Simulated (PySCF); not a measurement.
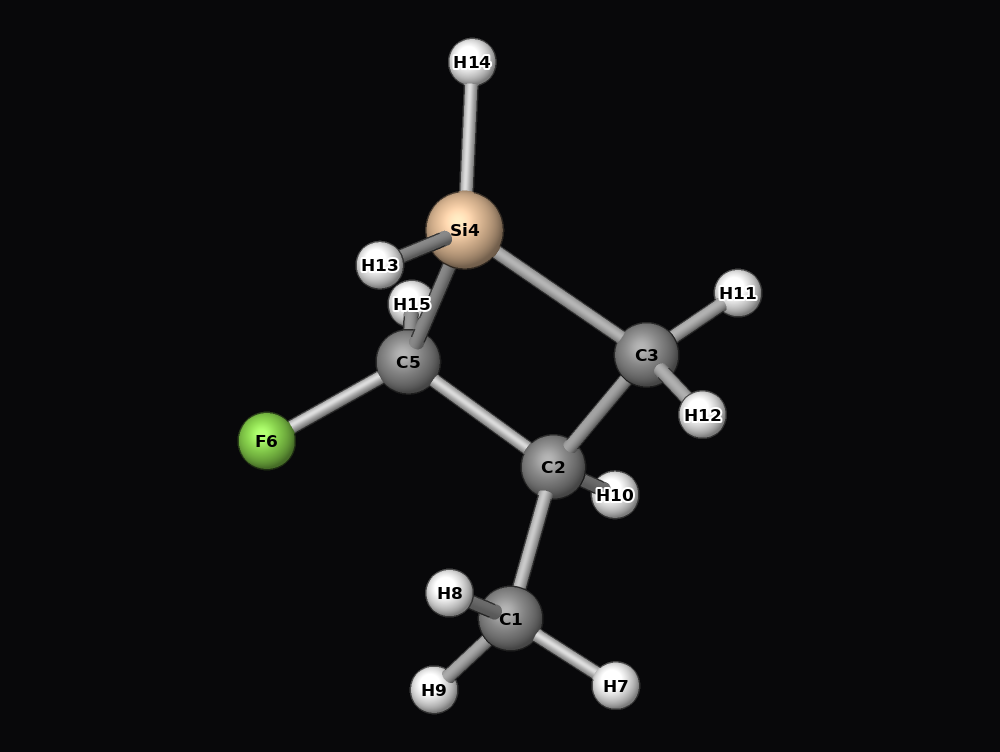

The questions are on ESP-fitted charges. The geometry was computed by an optimisation with GFN2-xTB. No frequency run is at hand to confirm it as a minimum. Properties computed with PBE0/pcSseg-1, gas phase (PySCF 2.14.0).

Q: Which atom carries the highest charge (most positive or least negative)?

A: Si4 (0.48 e).

Q: And the lowest?

A: C1, C3 (−0.57 e).

List the ESP-fitted charges.

| atom | value (e) |
| --- | --- |
| C1 | −0.57 |
| C2 | 0.39 |
| C3 | −0.57 |
| Si4 | 0.48 |
| C5 | −0.12 |
| F6 | −0.22 |
| H7 | 0.14 |
| H8 | 0.16 |
| H9 | 0.15 |
| H10 | −0.01 |
| H11 | 0.13 |
| H12 | 0.15 |
| H13 | −0.09 |
| H14 | −0.11 |
| H15 | 0.10 |

The geometry is semi-empirical. Around Si such bond lengths and angles can be off by a tenth of an ångström or more and by several degrees, and values that hang on the shape move with them.

Cost: the PBE0/pcSseg-1 NMR shielding run behind this (15 atoms in its input) took 22 s on one thread of Arm Neoverse V1, with a peak memory of 0.73 GiB. The host was shared with other jobs, which can slow a run.
